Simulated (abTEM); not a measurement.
# High-resolution microscope picture of TiAl₃ along [100]

TiAl₃ (space group I4/mmm, No. 139), a = 3.850 Å and c = 8.620 Å. Simulated picture (abTEM, multislice) for a parallel beam of 200 keV electrons through 19 Å of crystal, with a spherical aberration of 10 µm and a 35 mrad aperture. Underfocus counts as positive. On the right, the intensity at the marked columns in five pictures at separate settings of the focus.

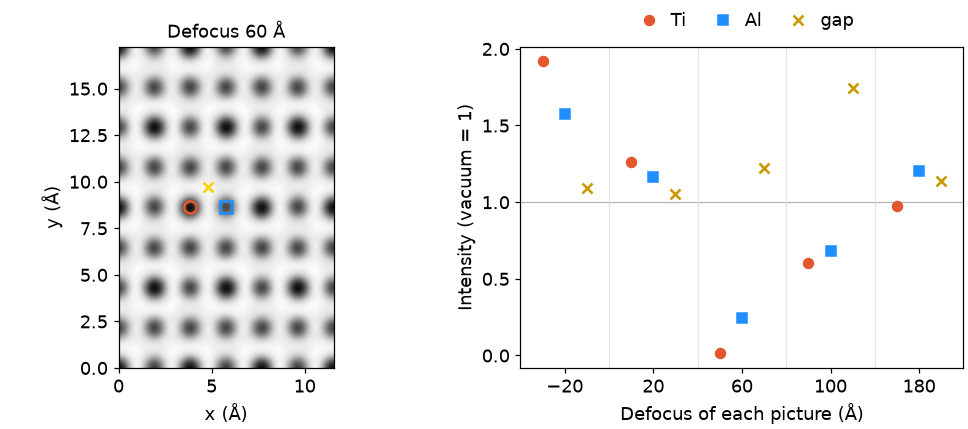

The Ti column is dark at a defocus of 60 Å (0.01 of the vacuum level) and bright at −20 Å (1.92). Whether atoms look dark or bright is a matter of focus, which is why such pictures are read beside a simulation. In the picture shown, the darkest of these places is the Ti column (0.01) and the brightest the gap (1.22). Whether TiAl₃ takes this structure at room conditions isn't tested here.

Measured cost: 5.6 s on 1 thread of Arm Neoverse V1, shared host (abTEM, HRTEM image, TiAl3).
